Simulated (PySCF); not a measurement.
# One shape, several levels: doublet CH4F2OSi+

Aim: a comparison of 3 runs (UHF/STO-3G, UHF/3-21G, UB3LYP/6-31G*) of doublet CH4F2OSi+. The job is set up through a Python script.

Program for the calculation: PySCF 2.14.0.

**1. The system as given**

The species is CH4F2OSi+ (9 atoms), meant as a doublet with charge +1. As SMILES of the parent species, `C[Si](O)(F)F`. The coordinates come from a PBE0-D4/def2-TZVP relaxation. This is one conformer, not always the lowest. That shape belongs to the parent species and isn't relaxed for this state.

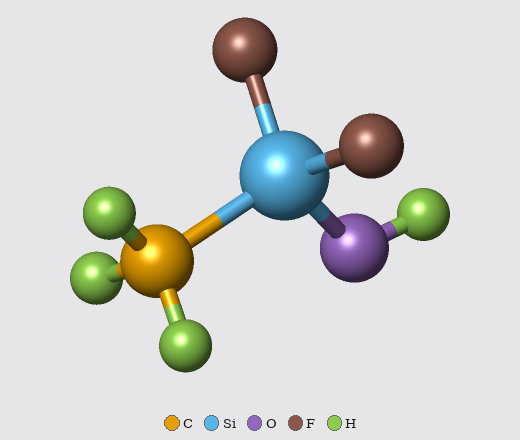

The structure, seen from a chosen angle (carbon amber, silicon blue, oxygen purple, fluorine brown, hydrogen green).

**2. A single-point energy at UHF/STO-3G (run 1)**

input.py

```python
from pyscf import gto

mol = gto.M(
    atom=[
    ('C', (-1.189400, 0.338900, -0.162200)),
    ('Si', (0.580100, -0.130700, -0.192500)),
    ('O', (1.083400, -0.479900, 1.308000)),
    ('F', (0.827400, -1.374000, -1.151900)),
    ('F', (1.471900, 1.032700, -0.807900)),
    ('H', (-1.795500, -0.480100, 0.229600)),
    ('H', (-1.342100, 1.213300, 0.473300)),
    ('H', (-1.540100, 0.577500, -1.168100)),
    ('H', (1.992700, -0.743900, 1.454700)),
],
    charge=1,
    spin=1,
    verbose=3,
    basis='sto-3g',
    max_memory=1860,
)

mf = mol.UHF()
mf.conv_tol = 1e-10
mf.kernel()
if not mf.converged:
    mf = mf.newton().run(mf.mo_coeff, mf.mo_occ)

energy = mf.e_tot
print('Final energy', energy)
```

Command:

```sh
$ OMP_NUM_THREADS=1 python input.py
```

Log:

```text
converged SCF energy = -594.990759098229  <S^2> = 0.80803311  2S+1 = 2.0572147
Final energy -594.9907590982293
```

Wall time 0.99 s (1 thread of Arm Neoverse V1, shared host); peak memory 0.12 GiB.

**3. A single-point energy at UHF/3-21G (run 2)**

run.py

```python
from pyscf import gto, scf

system = gto.M(
    atom=[
    ('C', (-1.189400, 0.338900, -0.162200)),
    ('Si', (0.580100, -0.130700, -0.192500)),
    ('O', (1.083400, -0.479900, 1.308000)),
    ('F', (0.827400, -1.374000, -1.151900)),
    ('F', (1.471900, 1.032700, -0.807900)),
    ('H', (-1.795500, -0.480100, 0.229600)),
    ('H', (-1.342100, 1.213300, 0.473300)),
    ('H', (-1.540100, 0.577500, -1.168100)),
    ('H', (1.992700, -0.743900, 1.454700)),
],
    charge=1,
    verbose=3,
    spin=1,
    basis='3-21g',
    max_memory=1860,
)

hf = scf.UHF(system)
hf.conv_tol = 1e-10
hf.kernel()
if not hf.converged:
    hf = hf.newton().run(hf.mo_coeff, hf.mo_occ)

e_tot = hf.e_tot
print(f'total energy: {e_tot:.8f} hartree')
```

Command:

```sh
$ OMP_NUM_THREADS=1 python run.py
```

Log:

```text
converged SCF energy = -599.386683434954  <S^2> = 0.75643429  2S+1 = 2.006424
total energy: -599.38668343 hartree
```

Wall time 1.1 s (1 thread of Arm Neoverse V1, shared host); peak memory 0.11 GiB.

**4. The energy at UB3LYP/6-31G(d) (spherical functions) (run 3)**

input.xyz

```xyz
9
CH4F2OSi
C     -1.189400     0.338900    -0.162200
Si     0.580100    -0.130700    -0.192500
O      1.083400    -0.479900     1.308000
F      0.827400    -1.374000    -1.151900
F      1.471900     1.032700    -0.807900
H     -1.795500    -0.480100     0.229600
H     -1.342100     1.213300     0.473300
H     -1.540100     0.577500    -1.168100
H      1.992700    -0.743900     1.454700
```

run.py

```python
from pyscf import gto, dft

mol = gto.M(
    atom='input.xyz',
    charge=1,
    verbose=3,
    spin=1,
    basis='6-31g*',
    max_memory=1860,
)

ks = dft.UKS(mol)
ks.xc = 'b3lyp'
ks.conv_tol = 1e-10
ks.grids.level = 5
ks.kernel()
if not ks.converged:
    ks = ks.newton().run(ks.mo_coeff, ks.mo_occ)

e_tot = ks.e_tot
print('E = %.10f Eh' % e_tot)
```

Command:

```sh
$ OMP_NUM_THREADS=1 python run.py
```

Log:

```text
WARN: HOMO -0.405524078461606 >= LUMO -0.405524078461607

converged SCF energy = -604.652493103553  <S^2> = 0.7548099  2S+1 = 2.0048041
E = -604.6524931036 Eh
```

Run time: 74 s. Hardware: 1 thread of Arm Neoverse V1, shared host; peak memory 0.44 GiB.

**5. The series**

| run | level | integration grid | energy (Eh) | HOMO energy (eV) | LUMO energy (eV) | ⟨S²⟩ | wall time |
| --- | --- | --- | --- | --- | --- | --- | --- |
| 1 | UHF/STO-3G | – | -594.990759 | -15.95 | -8.43 | 0.808 | 0.99 s |
| 2 | UHF/3-21G | – | -599.386683 | -20.16 | -11.33 | 0.756 | 1.1 s |
| 3 | UB3LYP/6-31G* (spherical functions) | 5 | -604.652493 | -16.00 | -14.70 | 0.755 | 74 s |

**6. What came out**

```
                                 quantity          value
                      run 3: total energy  -604.65249 Eh
run 3: HOMO energy (highest over α and β)      -16.00 eV
 run 3: LUMO energy (lowest over α and β)      -14.70 eV
                              run 3: ⟨S²⟩          0.755
```

What this shows: In run 1 the basis is minimal, so the values are rough. All runs together took 76 s, the longest 74 s.
